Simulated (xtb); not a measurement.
**CH6SSn: energy and gradient calculation**

CH6SSn (Sn(SMe)H3), SMILES [H][Sn]([H])([H])[S]C, computed with GFN2-xTB (xtb 6.7.1).

The geometry comes from this level: GFN2-xTB.

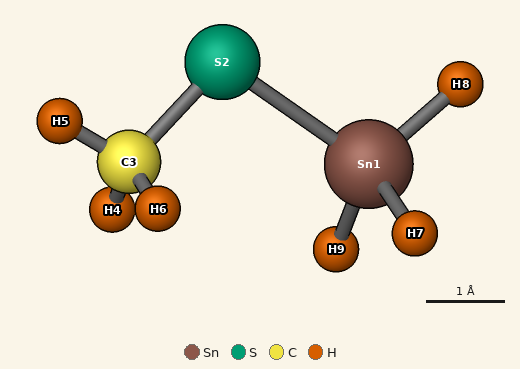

The structure as given in the input (ball-and-stick view, seen at a tilt; atoms are numbered from 1 in the order of the input). Sticks mark near contacts. Bond lengths as drawn: C–H 1.08 to 1.09 Å, C–S 1.82 Å, H–Sn 1.66 to 1.68 Å and S–Sn 2.40 Å.

### The input (coord)
```
$coord
     -0.699009693499      1.615035535150     -2.481078120805  sn
     -0.768381539534      1.490256919141      2.043701009260  s
      0.668207157668     -1.567433334071      2.664079198714  c
     -0.466441099341     -3.064474369999      1.840895601565  h
      0.703242680018     -1.764040440077      4.704170831076  h
      2.581082427320     -1.621082658749      1.930638695224  h
      2.277422336354      1.626128227502     -3.591594575202  h
     -2.173544091283      4.233515642477     -3.407213997223  h
     -2.122578177702     -0.947924418635     -3.703598642609  h
$end
```

### File input.inp
```
$chrg 0
$spin 0
$end
```

Run on 1 thread of Intel Xeon @ 2.90GHz (Ice Lake), 16 GiB of memory available, shared host.

Launch command:
```bash
xtb --json --grad --input input.inp --gfn 2 -- coord | tee xtb.out
```

### Output
```
* xtb version 6.7.1
   ID    Z sym.   atoms
    1   50 sn     1
    2   16 s      2
    3    6 c      3
    4    1 h      4-9

           -------------------------------------------------
          |                Calculation Setup                |
           -------------------------------------------------

          program call               : xtb --json --grad --input input.inp --gfn 2 -- coord
          coordinate file            : coord
          omp threads                :                     1

           -------------------------------------------------
          |                 G F N 2 - x T B                 |
           -------------------------------------------------

      * Hamiltonian:
        H0-scaling (s, p, d)           1.850000    2.230000    2.230000
        zeta-weighting                 0.500000
      * Dispersion:
        s8                             2.700000
        a1                             0.520000
        a2                             5.000000
        s9                             5.000000
      * Repulsion:
        kExp                           1.500000    1.000000
        rExp                           1.000000
      * Coulomb:
        alpha                          2.000000
        third order                    shell-resolved
        anisotropic                    true
        a3                             3.000000
        a5                             4.000000
        cn-shift                       1.200000
        cn-exp                         4.000000
        max-rad                        5.000000

          ...................................................
          :                      SETUP                      :
          :.................................................:
          :  # basis functions                  30          :
          :  # atomic orbitals                  28          :
          :  # shells                           14          :
          :  # electrons                        20          :
          :  max. iterations                   250          :
          :  Hamiltonian                  GFN2-xTB          :
          :  restarted?                      false          :
          :  GBSA solvation                  false          :
          :  PC potential                    false          :
          :  electronic temp.          300.0000000     K    :
          :  accuracy                    1.0000000          :
          :  -> integral cutoff          0.2500000E+02      :
          :  -> integral neglect         0.1000000E-07      :
          :  -> SCF convergence          0.1000000E-05 Eh   :
          :  -> wf. convergence          0.1000000E-03 e    :
          :  Broyden damping             0.4000000          :
          :  net charge                          0          :
          :  unpaired electrons                  0          :
          ...................................................

 iter      E             dE          RMSdq      gap      omega  full diag
   1    -10.5342986 -0.105343E+02  0.558E+00    3.77       0.0  T
   2    -10.5606777 -0.263791E-01  0.127E+01    4.18       1.0  T
   3    -10.5732027 -0.125251E-01  0.117E+01    4.14       1.0  T
   4    -10.6061728 -0.329701E-01  0.248E+00    3.73       1.0  T
   5    -10.6095783 -0.340542E-02  0.860E-01    3.71       1.0  T
   6    -10.6098547 -0.276391E-03  0.297E-01    3.73       1.0  T
   7    -10.6098608 -0.616539E-05  0.133E-01    3.73       1.0  T
   8    -10.6098680 -0.717842E-05  0.186E-02    3.73       1.8  T
   9    -10.6098681 -0.902347E-07  0.716E-03    3.73       4.7  T
  10    -10.6098681 -0.788280E-08  0.562E-03    3.73       5.9  T
  11    -10.6098681 -0.618762E-08  0.147E-03    3.73      22.6  T
  12    -10.6098681 -0.412859E-09  0.771E-04    3.73      43.2  T
  13    -10.6098681 -0.983587E-10  0.277E-04    3.73     120.5  T

   *** convergence criteria satisfied after 13 iterations ***

         #    Occupation            Energy/Eh            Energy/eV
      -------------------------------------------------------------
         1        2.0000           -0.7831663             -21.3110
       ...           ...                  ...                  ...
         4        2.0000           -0.5079805             -13.8229
         5        2.0000           -0.5076794             -13.8147
         6        2.0000           -0.4802357             -13.0679
         7        2.0000           -0.4575320             -12.4501
         8        2.0000           -0.4555753             -12.3968
         9        2.0000           -0.4227271             -11.5030
        10        2.0000           -0.3720235             -10.1233 (HOMO)
        11                         -0.2349142              -6.3923 (LUMO)
        12                         -0.1891357              -5.1466
        13                         -0.1586763              -4.3178
        14                         -0.1500128              -4.0821
        15                         -0.1348062              -3.6683
       ...                                ...                  ...
        28                          0.6763133              18.4034
      -------------------------------------------------------------
                  HL-Gap            0.1371093 Eh            3.7309 eV
             Fermi-level           -0.3034689 Eh           -8.2578 eV

 SCC (total)                   0 d,  0 h,  0 min,  0.006 sec
 SCC setup                      ...        0 min,  0.000 sec (  1.925%)
 Dispersion                     ...        0 min,  0.000 sec (  0.753%)
 classical contributions        ...        0 min,  0.000 sec (  0.441%)
 integral evaluation            ...        0 min,  0.001 sec ( 13.730%)
 iterations                     ...        0 min,  0.003 sec ( 60.287%)
 molecular gradient             ...        0 min,  0.001 sec ( 21.629%)
 printout                       ...        0 min,  0.000 sec (  1.049%)

         :::::::::::::::::::::::::::::::::::::::::::::::::::::
         ::                     SUMMARY                     ::
         :::::::::::::::::::::::::::::::::::::::::::::::::::::
         :: total energy             -10.535731389724 Eh    ::
         :: gradient norm              0.000820679392 Eh/a0 ::
         :: HOMO-LUMO gap              3.730933339231 eV    ::
         ::.................................................::
         :: SCC energy               -10.609865182154 Eh    ::
         :: -> isotropic ES            0.006277685206 Eh    ::
         :: -> anisotropic ES          0.000676952800 Eh    ::
         :: -> anisotropic XC          0.006594646689 Eh    ::
         :: -> dispersion             -0.005018702332 Eh    ::
         :: repulsion energy           0.074133792430 Eh    ::
         :: add. restraining           0.000000000000 Eh    ::
         :: total charge               0.000000000000 e     ::
         :::::::::::::::::::::::::::::::::::::::::::::::::::::

           -------------------------------------------------
          |                Property Printout                |
           -------------------------------------------------

    * Orbital Energies and Occupations

         #    Occupation            Energy/Eh            Energy/eV
      -------------------------------------------------------------
         1        2.0000           -0.7831663             -21.3110
         2        2.0000           -0.7048643             -19.1803
         3        2.0000           -0.6094730             -16.5846
         4        2.0000           -0.5079805             -13.8229
         5        2.0000           -0.5076794             -13.8147
         6        2.0000           -0.4802357             -13.0679
         7        2.0000           -0.4575320             -12.4501
         8        2.0000           -0.4555753             -12.3968
         9        2.0000           -0.4227271             -11.5030
        10        2.0000           -0.3720235             -10.1233 (HOMO)
        11                         -0.2349142              -6.3923 (LUMO)
        12                         -0.1891357              -5.1466
        13                         -0.1586763              -4.3178
        14                         -0.1500128              -4.0821
        15                         -0.1348062              -3.6683
        16                         -0.0782249              -2.1286
        17                         -0.0392928              -1.0692
        18                          0.0133690               0.3638
        19                          0.0143952               0.3917
        20                          0.0353406               0.9617
        21                          0.0754815               2.0540
       ...                                ...                  ...
        28                          0.6763133              18.4034
      -------------------------------------------------------------
                  HL-Gap            0.1371093 Eh            3.7309 eV
             Fermi-level           -0.3034689 Eh           -8.2578 eV

     #   Z          covCN         q      C6AA      α(0)
     1  50 sn       3.684     0.109   329.729    33.127
     2  16 s        1.851    -0.252   151.885    20.743
     3   6 c        3.752    -0.036    21.284     6.579
     4   1 h        0.925     0.042     2.417     2.431
     5   1 h        0.925     0.055     2.255     2.348
     6   1 h        0.925     0.042     2.420     2.432
     7   1 h        0.931     0.011     2.872     2.650
     8   1 h        0.934     0.019     2.752     2.594
     9   1 h        0.931     0.011     2.879     2.653

 Mol. C6AA /au·bohr⁶  :       1991.966554
 Mol. C8AA /au·bohr⁸  :     120601.117530
 Mol. α(0) /au        :         75.557805

Wiberg/Mayer (AO) data.
largest (>0.10) Wiberg bond orders for each atom

 ---------------------------------------------------------------------------
     #   Z sym  total        # sym  WBO       # sym  WBO       # sym  WBO
 ---------------------------------------------------------------------------
     1  50 sn   2.976 --     2 s    0.798     8 h    0.730     9 h    0.725
                             7 h    0.725
     2  16 s    2.114 --     3 c    1.011     1 sn   0.798
     3   6 c    3.980 --     2 s    1.011     6 h    0.993     4 h    0.992
                             5 h    0.981
     4   1 h    0.998 --     3 c    0.992
     5   1 h    0.994 --     3 c    0.981
     6   1 h    0.998 --     3 c    0.993
     7   1 h    1.000 --     1 sn   0.725
     8   1 h    0.997 --     1 sn   0.730
     9   1 h    1.000 --     1 sn   0.725
 ---------------------------------------------------------------------------

Topologies differ in total number of bonds
Writing topology from bond orders to xtbtopo.mol

molecular dipole:
                 x           y           z       tot (Debye)
 q only:        0.184      -0.352      -0.606
   full:        0.335      -0.702      -0.223       2.057
molecular quadrupole (traceless):
                xx          xy          yy          xz          yz          zz
 q only:       -0.637      -0.135      -0.204       1.512      -3.267       0.841
  q+dip:        1.654       0.977       0.231       1.385      -2.646      -1.885
   full:       -0.061       0.089       0.023       1.937      -3.880       0.037

           -------------------------------------------------
          | TOTAL ENERGY              -10.535731389724 Eh   |
          | GRADIENT NORM               0.000820679392 Eh/α |
          | HOMO-LUMO GAP               3.730933339231 eV   |
           -------------------------------------------------

------------------------------------------------------------------------
------------------------------------------------------------------------
 total:
 *  cpu-time:     0 d,  0 h,  0 min,  0.014 sec
 * ratio c/w:     1.000 speedup
 SCF:
 *  cpu-time:     0 d,  0 h,  0 min,  0.006 sec
 * ratio c/w:     1.000 speedup
```

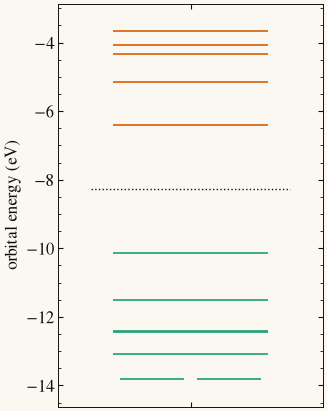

Orbital energies near the frontier; the dotted line parts filled from empty levels, and levels within 0.02 eV of each other stand side by side. Highest filled −10.12 eV, lowest empty −6.39 eV, 3.73 eV apart.

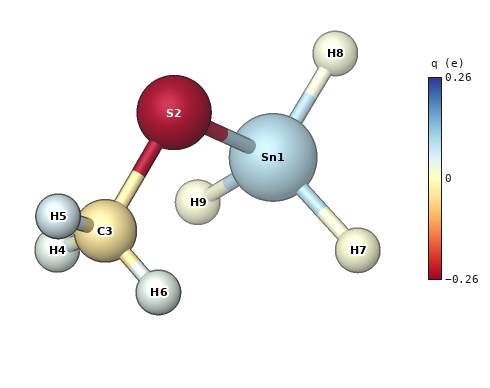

Mulliken charges, as the colour of each atom (ball-and-stick view, seen at a tilt; atoms are numbered from 1 in the order of the input). By element: Sn +0.11, S −0.25, C −0.04 and H +0.01 to +0.06 e.

### Key numbers

```json
{"quantity": "outcome", "value": "converged"}
{"quantity": "electrons treated", "value": "20"}
{"quantity": "total energy", "value": "−10.535731 hartree"}
{"quantity": "dispersion energy", "value": "−0.005019 hartree"}
{"quantity": "basis functions", "value": "30"}
{"quantity": "largest force", "value": "0.025 eV/Å"}
{"quantity": "HOMO", "value": "−10.12 eV"}
{"quantity": "LUMO", "value": "−6.39 eV"}
{"quantity": "dipole moment", "value": "2.06 D"}
{"quantity": "peak memory", "value": "0.07 GiB"}
```
